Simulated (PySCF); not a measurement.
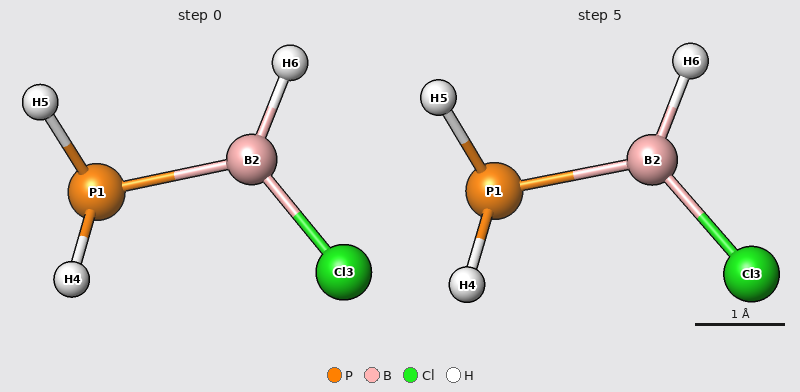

The structure of BPH3Cl before (left) and after (right) a relaxation, at one scale.

A ball-and-stick model, seen face on.

The start comes from GFN2-xTB. Its atoms were then displaced at random by about 0.01 Å.

The calculation used PBE0-D3(BJ)/def2-SVP geometry optimisation, gas phase (PySCF 2.14.0, density-fitted response routines). 

Question: What changed between the two?

Answer: The energy falls by 15.1 kJ/mol in 5 geometry steps. The largest move after the best rigid fit is that of Cl3, 0.091 Å. Largest moves by element: Cl 0.091 Å, H 0.081 Å, P 0.028 Å, B 0.008 Å. Some distances before and after: P1–H4 1.351 → 1.421 Å, B2–Cl3 1.683 → 1.750 Å, P1–B2 1.863 → 1.890 Å, P1–H5 1.396 → 1.422 Å. Bond angles that change, for instance: P1–B2–Cl3 119.0° → 121.3°, H4–P1–H5 96.6° → 98.8°.

The PBE0-D3(BJ)/def2-SVP geometry optimisation behind this (6 atoms in its input) took 16 s on one thread of AMD EPYC, with a peak memory of 0.3 GiB. The host was shared with other jobs.
